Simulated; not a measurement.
# Minibands of CdSe/CdS superlattices, part 2 of 5

Aim: gap, minibands and decay constants of CdSe/CdS superlattices of several periods. The crystals are CdSe zinc blende(001) and CdS zinc blende(001), on a common net of side 4.384 Å (+0.0 % and +4.4 % against typed lattice constants near PBE's). Layer spacings come from each crystal relaxed along the normal on that net, and the joins take bond lengths estimated from both crystals. The stacks are then relaxed. The first steps treat the bulk crystals alone. r2SCAN has lattice constants of its own, so the true strain differs.

r2SCAN DFT, plane waves, PAW files (the session's first sound run).

So far, gap on the k-mesh (eV): step 3 (band edges, strain 0, crystal CdSe zinc blende(001)) 0.973.

**4. Relaxing along the normal, strain 0.0438, crystal CdS zinc blende(001)**

System of this step: CdS. It takes space group I-4m2 (No. 119, tetragonal). Conventional cell: a = 4.384 Å, b = 4.384 Å, c = 5.758 Å, α = 90.00°, β = 90.00°, γ = 90.00°. Cd has 4 S at 2.62 Å nearest. S has 4 Cd at 2.62 Å nearest. Farther neighbours and most contacts between anions are not listed.

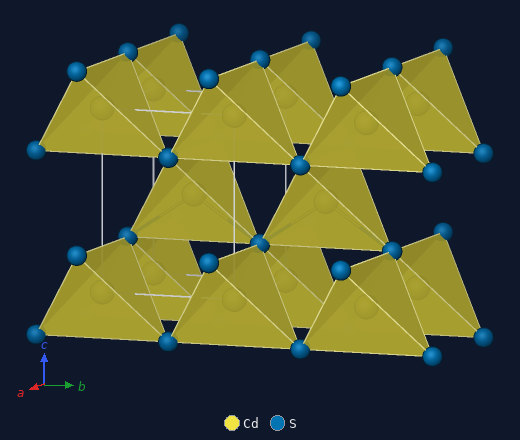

The cell of this step (cadmium yellow, sulfur blue). 1×2×1 cells are drawn. Some periodic images of atoms are drawn too.

The crystal is held to the common net and relaxed along the normal.

input.yaml reads:

```yaml
crystal:
  lattice:
    - [4.384, 0.0, 0.0]
    - [0.0, 4.384, 0.0]
    - [0.0, 0.0, 5.7580614198]
  atoms:
    - { symbol: Cd, position: [0.0, 0.0, 0.0] }
    - { symbol: S, position: [0.5, 0.0, 0.25] }
    - { symbol: Cd, position: [0.5, 0.5, 0.5] }
    - { symbol: S, position: [0.0, 0.5, 0.75] }
kpoints:
  mp_grid: { grid: [6, 6, 4] }
scf:
  occupations: { method: fixed }
  max_iter: 120
hamiltonian:
  xc: r2scan
output: {}
relax:
  f_tol: 0.01
  max_steps: 40
  cell: { fix: [a, b, angles] }
```

Launch:

```sh
> dft run input.yaml --threads 4 --pin off --max-ram 10240MiB --backend cpu --events-out ev --progress --plain --runs-dir out
```

Numbers of over 12 decimals in the logs are rounded to 6 here.

Output:

```text
[...]
Crystal: 4 atoms, lattice volume = 110.667 Å³
Basis set: ecut = 500 eV, 2797 PW (Γ), exchange–correlation on 128×128×180 points (64 copies of the dense FFT grid, shifted against one another)
Bands: 32, of which v1, the nominal top of the filled ones, is band 26 counted from 1 (25 counted from 0)
Symmetry: 16 space group operations
[...]
k-points: 30 of 144 (time reversal used)
[...]
SCF iter   1: F=—  HF=-18351.042936 eV  |F-HF|=—  |Δ(HF+E_count)|=         —  Δρ=5.73e-3  dr2=1.89e-2  dr2_τ=2.97e-2  ethr=1.77e-3  ⟨swp⟩=5.0  Hψ=3265  notcnv=0  defer=118
[...]
SCF iter   7: F=-18351.060693 eV  HF=-18351.060693 eV  |F-HF|=1.00e-9  |Δ(HF+E_count)|=   1.21e-7  Δρ=2.09e-6  dr2=6.42e-9  dr2_τ=7.29e-10  ethr=1.92e-10  ⟨swp⟩=4.0  Hψ=3062  notcnv=0
SCF 1 converged in 7 iterations: F = -18351.060693 eV  dr2 = 6.42e-9
[...]
relax step   1: F+E_penalty+E_count = -18351.06069258 eV  Δ(F+E_penalty+E_count) = +0.000e0 eV  max|allowed force component| = 2.429e-17 eV/Å  Δτ_max = 0.0000 Å  P = -4.414 GPa  Ω = 110.667 Å³  fix = [a, b, alpha, beta, gamma]  reactions: a -4.912, b -4.912 GPa  (7 SCF iters, dr2 threshold 1.00e-7 eV, accepted)
Crystal: 4 atoms, lattice volume = 105.272 Å³
Basis set: ecut = 500 eV, 2651 PW (Γ), exchange–correlation on 128×128×180 points (64 copies of the dense FFT grid, shifted against one another)
[...]
SCF iter   8: F=-18351.137957 eV  HF=-18351.137957 eV  |F-HF|=2.02e-8  |Δ(HF+E_count)|=   7.28e-8  Δρ=8.73e-6  dr2=8.75e-8  dr2_τ=2.64e-9  ethr=7.69e-10  ⟨swp⟩=4.0  Hψ=3122  notcnv=0
SCF 2 converged in 8 iterations: F = -18351.137957 eV  dr2 = 8.75e-8
relax step   2: F+E_penalty+E_count = -18351.13795668 eV  Δ(F+E_penalty+E_count) = -7.726e-2 eV  max|allowed force component| = 1.375e-16 eV/Å  Δτ_max = 0.0000 Å  P = -2.396 GPa  Ω = 105.272 Å³  energy of the carried Pulay correction = +1.558e-3 eV  fix = [a, b, alpha, beta, gamma]  reactions: a -3.069, b -3.069 GPa  (8 SCF iters, dr2 threshold 4.00e-7 eV, accepted)
Crystal: 4 atoms, lattice volume = 102.876 Å³
Basis set: ecut = 500 eV, 2595 PW (Γ), exchange–correlation on 128×128×180 points (64 copies of the dense FFT grid, shifted against one another)
[...]
SCF iter   7: F=-18351.146187 eV  HF=-18351.146187 eV  |F-HF|=3.22e-8  |Δ(HF+E_count)|=   2.10e-8  Δρ=1.41e-5  dr2=1.96e-7  dr2_τ=3.88e-9  ethr=7.69e-10  ⟨swp⟩=3.0  Hψ=3419  notcnv=0
SCF 3 converged in 7 iterations: F = -18351.146187 eV  dr2 = 1.96e-7
relax step   3: F+E_penalty+E_count = -18351.14618675 eV  Δ(F+E_penalty+E_count) = -8.230e-3 eV  max|allowed force component| = 5.941e-17 eV/Å  Δτ_max = 0.0000 Å  P = -1.348 GPa  Ω = 102.876 Å³  energy of the carried Pulay correction = +2.275e-3 eV  fix = [a, b, alpha, beta, gamma]  reactions: a -2.048, b -2.048 GPa  (7 SCF iters, dr2 threshold 4.00e-7 eV, accepted)
[...]
relax step   4: F+E_penalty+E_count = -18351.14617081 eV  Δ(F+E_penalty+E_count) = +1.594e-5 eV  max|allowed force component| = 8.544e-17 eV/Å  Δτ_max = 0.0000 Å  P = -1.399 GPa  Ω = 102.988 Å³  energy of the carried Pulay correction = +2.241e-3 eV  fix = [a, b, alpha, beta, gamma]  reactions: a -2.099, b -2.099 GPa  (7 SCF iters, dr2 threshold 6.63e-9 eV, accepted)
Basis set: ecut = 500 eV, 2595 PW (Γ), exchange–correlation on 128×128×160 points (64 copies of the dense FFT grid, shifted against one another)
[...]
SCF iter   5: F=-18351.144573 eV  HF=-18351.144573 eV  |F-HF|=6.18e-11  |Δ(HF+E_count)|=  7.68e-10  Δρ=2.33e-7  dr2=2.10e-11  dr2_τ=1.76e-11  ethr=1.00e-12  ⟨swp⟩=3.1  Hψ=4001  notcnv=0
SCF 5 converged in 5 iterations: F = -18351.144573 eV  dr2 = 2.10e-11
relax step   5: F+E_penalty+E_count = -18351.14457293 eV  Δ(F+E_penalty+E_count) = +1.598e-3 eV  max|allowed force component| = 7.589e-17 eV/Å  Δτ_max = 0.0000 Å  P = -1.413 GPa  Ω = 102.988 Å³  fix = [a, b, alpha, beta, gamma]  reactions: a -2.107, b -2.107 GPa  stress off target by 2.43e-2 GPa on what of the cell is left free  SCF on the basis re-selected at this cell (its energy is not comparable with the rows above)  (5 SCF iters)
[...]
SCF converged after 5 iterations
Free energy (F): -18351.144573 eV
[...]
Internal energy: -18351.144573 eV  (E = F + TS)
E sigma→0 (E₀):  -18351.144573 eV
Fermi energy:    6.314488 eV
[...]
--- Stress (GPa, compression-positive) ---
       -2.106774      -0.000000      -0.000000
       -0.000000      -2.106774       0.000000
       -0.000000       0.000000      -0.024312
  P = ⅓ Tr σ = -1.4126 GPa (-14.126 kbar)
--- Relaxed structure (4 steps of the walk, 4 accepted, 1 SCFs on fresh bases) ---
[...]
cell:  # Å, volume = 102.9879 Å³
    - [4.384, 0.0, 0]
    - [0.0, 4.384, 0]
    - [0, 0, 5.358525]
  atoms:
    - { symbol: Cd, position: [0, 0, 0] }
    - { symbol: S, position: [0.5, 0, 0.25] }
    - { symbol: Cd, position: [0.5, 0.5, 0.5] }
    - { symbol: S, position: [0, 0.5, 0.75] }
```

Wall time 18 s (4 threads of Arm Neoverse V2, shared host); peak memory 0.57 GiB.

The steps of the relaxation:

```tsv
step	energy less that of the first step (eV)	largest force component (eV/Å)	pressure (GPa)	volume (Å³)
1	0.0000	0.0000	-4.41	110.67
2	-0.0773	0.0000	-2.40	105.27
3	-0.0855	0.0000	-1.35	102.88
4	-0.0855	0.0000	-1.40	102.99
5*	-0.0839	0.0000	-1.41	102.99
```

Relaxation steps marked * repeat the geometry before them on a plane-wave basis chosen anew for their cell, so energy and pressure can jump there.

Forces are held to the 16 operations that the run works with; a distortion that breaks them can't arise in this run.

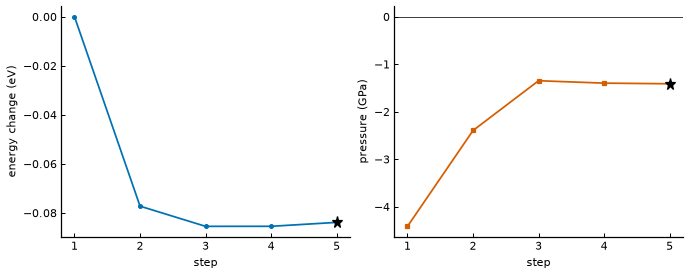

Energy and pressure along the relaxation. Stars mark steps on a basis chosen anew.

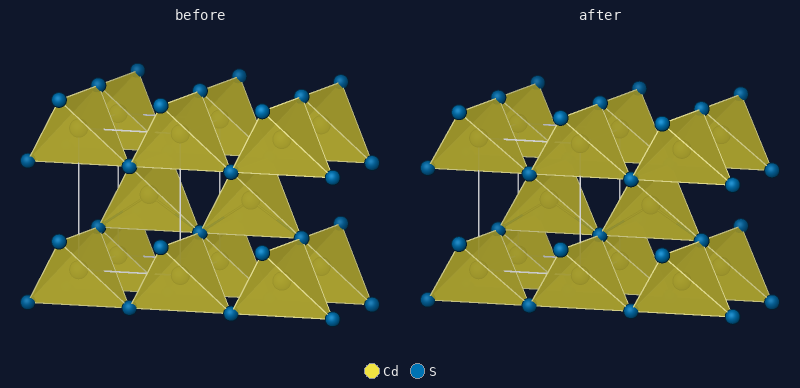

Before and after, at one scale.

```tsv
conventional cell, symmetrised	before	after	change
a (Å)	4.384	4.384	+0.0 %
b (Å)	4.384	4.384	+0.0 %
c (Å)	5.758	5.359	-6.9 %
volume (Å³/atom)	27.67	25.75	-6.9 %
```

Final coordinates:

```cif
data_structure
_symmetry_space_group_name_H-M 'P 1'
_symmetry_Int_Tables_number 1
_cell_length_a 4.3840
_cell_length_b 4.3840
_cell_length_c 5.3585
_cell_angle_alpha 90.000
_cell_angle_beta 90.000
_cell_angle_gamma 90.000
_cell_volume 102.99
loop_
_atom_site_label
_atom_site_type_symbol
_atom_site_fract_x
_atom_site_fract_y
_atom_site_fract_z
_atom_site_occupancy
Cd1 Cd 0.00000 0.00000 0.00000 1
S2 S 0.50000 0.00000 0.25000 1
Cd3 Cd 0.50000 0.50000 0.50000 1
S4 S 0.00000 0.50000 0.75000 1
```

Numbers from this step:

* free energy: -18351.1446 eV
* Fermi energy: 6.314 eV
* pressure: -1.413 GPa

**5. The bulk crystal and its band edges, strain 0.0438, crystal CdS zinc blende(001)**

The band edges of the next crystal.

input.yaml: that of step 4 with these lines changed.

```diff
@@ -4,3 +4,3 @@
     - [0.0, 4.384, 0.0]
-    - [0.0, 0.0, 5.7580614198]
+    - [0.0, 0.0, 5.3585251507]
   atoms:
@@ -12,2 +12,3 @@
   mp_grid: { grid: [6, 6, 4] }
+  band_path: { path: [VBM, CBM], npoints: 24 }
 scf:
@@ -17,6 +18,7 @@
   xc: r2scan
-output: {}
-relax:
-  f_tol: 0.01
-  max_steps: 40
-  cell: { fix: [a, b, angles] }
+output:
+  eigenvalues: true
+checkpoint:
+  write: CdS.run
+  compress: false
+  write_wavefunctions: false
```

Output:

```text
[...]
Crystal: 4 atoms, lattice volume = 102.988 Å³
Basis set: ecut = 500 eV, 2595 PW (Γ), exchange–correlation on 128×128×160 points (64 copies of the dense FFT grid, shifted against one another)
Bands: 32, of which v1, the nominal top of the filled ones, is band 26 counted from 1 (25 counted from 0)
Symmetry: 16 space group operations
[...]
k-points: 30 of 144 (time reversal used)
[...]
SCF iter   1: F=—  HF=-18351.122986 eV  |F-HF|=—  |Δ(HF+E_count)|=         —  Δρ=5.87e-3  dr2=1.84e-2  dr2_τ=3.11e-2  ethr=1.77e-3  ⟨swp⟩=5.0  Hψ=3268  notcnv=0  defer=115
[...]
SCF iter   7: F=-18351.144573 eV  HF=-18351.144573 eV  |F-HF|=2.07e-9  |Δ(HF+E_count)|=   8.05e-8  Δρ=2.23e-6  dr2=5.54e-9  dr2_τ=7.65e-10  ethr=1.92e-10  ⟨swp⟩=8.4  Hψ=3371  notcnv=0
SCF 1 converged in 7 iterations: F = -18351.144573 eV  dr2 = 5.54e-9
[...]
SCF converged after 7 iterations
Free energy (F): -18351.144573 eV
[...]
Internal energy: -18351.144573 eV  (E = F + TS)
E sigma→0 (E₀):  -18351.144573 eV
Fermi energy:    6.314470 eV
[...]
--- Band table (eV; the first three rows and the last of 30) ---
  k-point 0: bands = [... 22 lower, 4.0037, 5.9817, 5.9817, 6.3145, 7.5864, 9.8117, 9.9688, 13.3140, ... 2 higher]
  k-point 1: bands = [... 22 lower, 4.2714, 5.3052, 5.6608, 5.6608, 8.8188, 10.0496, 10.3166, 12.3358, ... 2 higher]
  k-point 2: bands = [... 22 lower, 4.9402, 4.9402, 4.9402, 4.9402, 10.1839, 10.1839, 10.9711, 10.9711, ... 2 higher]
  k-point 29: bands = [... 22 lower, 3.9653, 3.9653, 4.1353, 4.1353, 12.1140, 12.1140, 12.3440, 12.3440, ... 2 higher]
```

Run time: 12 s. Hardware: 4 threads; peak memory 0.53 GiB.

Numbers from this step:

```yaml
gap_on_the_k_mesh: 1.272 eV
gap_on_path: 1.272 eV, by band count; negative where bands overlap
```

Levels at VBM (eV): -8.00, -7.89, -7.74, -7.74, -7.64, -7.60, -7.52, -7.03, -3.39, -2.31, -2.31, -0.33, -0.33, 0.00, 1.27, 3.50, 3.65, 7.00, 7.00, 7.01.

The searched edges give 1.27 eV, as on the mesh.

**6. Relaxing the interfaces, stack CdSe 2 / CdS 2, atomic layers of each crystal 2×2**

System of this step: CdSe (2) / CdS (2). The cell holds 4 atoms: 1 Se, 2 Cd and 1 S. Its edges and angles: a = 4.384 Å, b = 4.384 Å, c = 5.689 Å, α = 90.0°, β = 90.0°, γ = 90.0°. Regions: 0: CdSe, 2 atoms (1 Se and 1 Cd); 1: CdS, 2 atoms (1 S and 1 Cd). The structure's axis is c.

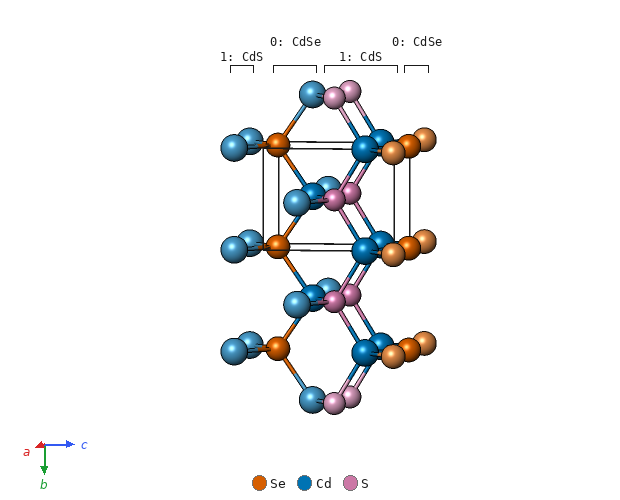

The cell of this step (selenium orange, cadmium blue, sulfur pink). 1×2×1 cells are drawn. Some periodic images of atoms are drawn too.

The stack is relaxed at a fixed cell, since the spacings at the joins were only estimated. The total length stays as laid.

input.yaml reads:

```yaml
crystal:
  lattice:
    - [4.384, 0.0, 0.0]
    - [0.0, 4.384, 0.0]
    - [0.0, 0.0, 5.6886883729]
  atoms:
    - { symbol: Se, position: [0.5, 0.0, 0.0] }
    - { symbol: Cd, position: [0.5, 0.5, 0.265032535] }
    - { symbol: S, position: [0.0, 0.5, 0.4905065125] }
    - { symbol: Cd, position: [0.0, 0.0, 0.7259968751] }
kpoints:
  mp_grid: { grid: [6, 6, 4] }
scf:
  occupations: { method: fixed }
  max_iter: 120
hamiltonian:
  xc: r2scan
output:
  eigenvalues: false
  forces: true
relax:
  f_tol: 0.02
  max_steps: 40
```

Output:

```text
settings of this run that can trade accuracy for cost: output.eigenvalues: false. Do not mix this run's numbers with those of runs without the same settings; the input reference describes each key
[...]
Crystal: 4 atoms, lattice volume = 109.333 Å³
Basis set: ecut = 500 eV, 2757 PW (Γ), exchange–correlation on 128×128×180 points (64 copies of the dense FFT grid, shifted against one another)
Bands: 38, of which v1, the nominal top of the filled ones, is band 31 counted from 1 (30 counted from 0)
Symmetry: 4 space group operations
[...]
k-points: 48 of 144 (time reversal used)
[...]
SCF iter   1: F=—  HF=-22923.359570 eV  |F-HF|=—  |Δ(HF+E_count)|=         —  Δρ=5.62e-3  dr2=2.29e-2  dr2_τ=3.07e-2  ethr=1.77e-3  ⟨swp⟩=5.0  Hψ=5850  notcnv=0  defer=236
[...]
SCF iter   6: F=-22923.377888 eV  HF=-22923.377888 eV  |F-HF|=3.93e-8  |Δ(HF+E_count)|=   4.50e-6  Δρ=2.65e-5  dr2=7.23e-7  dr2_τ=3.10e-8  ethr=1.61e-8  ⟨swp⟩=4.0  Hψ=5661  notcnv=0
SCF 1 converged in 6 iterations: F = -22923.377888 eV  dr2 = 7.23e-7
[...]
relax step   1: F+E_penalty+E_count = -22923.37788787 eV  Δ(F+E_penalty+E_count) = +0.000e0 eV  max|allowed force component| = 2.709e-1 eV/Å  Δτ_max = 0.0000 Å  (6 SCF iters, dr2 threshold 1.00e-5 eV, accepted)
[...]
SCF iter   7: F=-22923.388403 eV  HF=-22923.388403 eV  |F-HF|=3.68e-7  |Δ(HF+E_count)|=   1.78e-6  Δρ=2.40e-5  dr2=7.98e-7  dr2_τ=2.38e-8  ethr=7.40e-9  ⟨swp⟩=4.0  Hψ=5751  notcnv=0
SCF 2 converged in 7 iterations: F = -22923.388403 eV  dr2 = 7.98e-7
[...]
relax step   2: F+E_penalty+E_count = -22923.38840267 eV  Δ(F+E_penalty+E_count) = -1.051e-2 eV  max|allowed force component| = 2.143e-1 eV/Å  Δτ_max = 0.0587 Å  (7 SCF iters, dr2 threshold 4.59e-6 eV, accepted)
SCF iter   1: F=—  HF=-22923.357855 eV  |F-HF|=—  |Δ(HF+E_count)|=         —  Δρ=2.18e-3  dr2=4.09e-3  dr2_τ=7.16e-2  ethr=6.47e-5  ⟨swp⟩=4.4  Hψ=4059  notcnv=0  defer=144
[...]
SCF iter   6: F=-22923.393680 eV  HF=-22923.393680 eV  |F-HF|=1.22e-7  |Δ(HF+E_count)|=   4.61e-7  Δρ=1.90e-5  dr2=5.54e-7  dr2_τ=5.33e-9  ethr=4.63e-9  ⟨swp⟩=4.0  Hψ=5577  notcnv=0
SCF 3 converged in 6 iterations: F = -22923.393680 eV  dr2 = 5.54e-7
relax step   3: F+E_penalty+E_count = -22923.39368037 eV  Δ(F+E_penalty+E_count) = -5.278e-3 eV  max|allowed force component| = 2.458e-2 eV/Å  Δτ_max = 0.0223 Å  (6 SCF iters, dr2 threshold 2.87e-6 eV, accepted)
SCF iter   1: F=—  HF=-22923.392768 eV  |F-HF|=—  |Δ(HF+E_count)|=         —  Δρ=3.41e-4  dr2=9.66e-5  dr2_τ=2.07e-3  ethr=1.57e-6  ⟨swp⟩=3.2  Hψ=3615  notcnv=0  defer=144
[...]
SCF iter   5: F=-22923.393796 eV  HF=-22923.393796 eV  |F-HF|=4.07e-9  |Δ(HF+E_count)|=   1.02e-7  Δρ=4.83e-6  dr2=2.80e-8  dr2_τ=5.64e-10  ethr=1.61e-10  ⟨swp⟩=4.0  Hψ=5760  notcnv=0
SCF 4 converged in 5 iterations: F = -22923.393796 eV  dr2 = 2.80e-8
relax step   4: F+E_penalty+E_count = -22923.39379601 eV  Δ(F+E_penalty+E_count) = -1.156e-4 eV  max|allowed force component| = 3.504e-4 eV/Å  Δτ_max = 0.0031 Å  (5 SCF iters, accepted)
[...]
SCF iter   2: F=-22923.393796 eV  HF=-22923.393796 eV  |F-HF|=3.13e-9  |Δ(HF+E_count)|=   1.38e-9  Δρ=2.79e-6  dr2=1.16e-8  dr2_τ=3.34e-10  ethr=4.52e-11  ⟨swp⟩=3.1  Hψ=4900  notcnv=0
SCF 5 converged in 2 iterations: F = -22923.393796 eV  dr2 = 1.16e-8
SCF converged after 2 iterations
Free energy (F): -22923.393796 eV
[...]
Internal energy: -22923.393796 eV  (E = F + TS)
E sigma→0 (E₀):  -22923.393796 eV
Fermi energy:    6.593411 eV
[...]
--- Forces (eV/Å), atoms counted from 1 ---
  atom   1  Se     0.00000000     0.00000000     0.00017235
  atom   2  Cd     0.00000000     0.00000000    -0.00028266
  atom   3  S     -0.00000000     0.00000000     0.00034803
  atom   4  Cd     0.00000000     0.00000000    -0.00017807
  max |Σ_I F_I| component: 5.97e-5 eV/Å
--- Relaxed structure (4 steps of the walk, 4 accepted, 0 SCFs on fresh bases) ---
  F+E_penalty+E_count = -22923.39379601 eV   max|allowed force component| = 3.504e-4 eV/Å
  atoms:
    - { symbol: Se, position: [0.5, 0.0, -0.00461918] }
    - { symbol: Cd, position: [0.5, 0.5, 0.258405] }
    - { symbol: S, position: [1.052263884997401e-18, 0.5, 0.495376] }
    - { symbol: Cd, position: [1.3781828102705787e-18, 0.0, 0.732375] }
[...]
```

It took 25 s on 4 threads; peak memory 0.66 GiB; 99 s of CPU time.

Step by step:

```tsv
step	energy less that of the first step (eV)	largest force component (eV/Å)
1	0.0000	0.2709
2	-0.0105	0.2143
3	-0.0158	0.0246
4	-0.0159	0.0003
```

The run keeps the 4 symmetry operations that it works with, so distortions that break them were not tested.

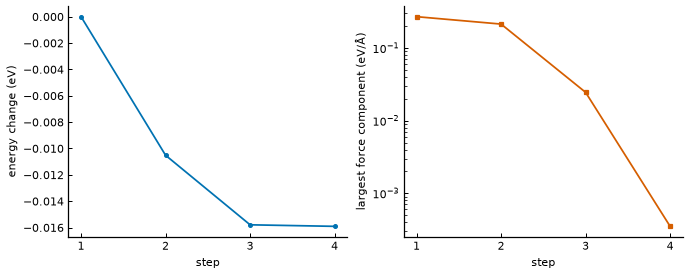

Energy and largest force along the relaxation.

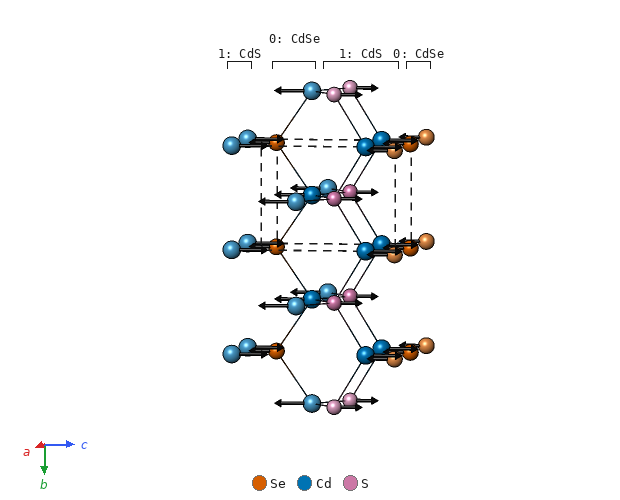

Displacements in the relaxation, exaggerated; the longest in the cell stands for 0.04 Å. 1×2×1 cells are drawn. Some periodic images of atoms are drawn too.

The atoms that moved most (Å):

```tsv
atom	dx	dy	dz	length
Cd2	0.000	0.000	-0.038	0.038
Cd4	0.000	0.000	0.036	0.036
S3	0.000	0.000	0.028	0.028
Se1	0.000	0.000	-0.026	0.026
```

The relaxed structure:

```xyz
4
Lattice="4.3840 0.0000 0.0000 0.0000 4.3840 0.0000 0.0000 0.0000 5.6887" Properties=species:S:1:pos:R:3 pbc="T T T"
Se    2.1920    0.0000   -0.0263
Cd    2.1920    2.1920    1.4700
S     0.0000    2.1920    2.8180
Cd    0.0000    0.0000    4.1663
```

This step gave:

| Property | Result |
| --- | --- |
| free energy | -22923.3938 eV |
| Fermi energy | 6.593 eV |

The largest force component on a free atom ends at 3.5e-4 eV/Å.

[end of part 2 of 5]

[Logs are printed without paths, hosts, clocks, repeated set-up lines and the standing remarks that a program may print on its own settings, such as how far it seeks lower states.]

[Hosts, paths, dates, database ids (printed as entryN), source tags and the programs' standing remarks are cut or masked in the printed files.]
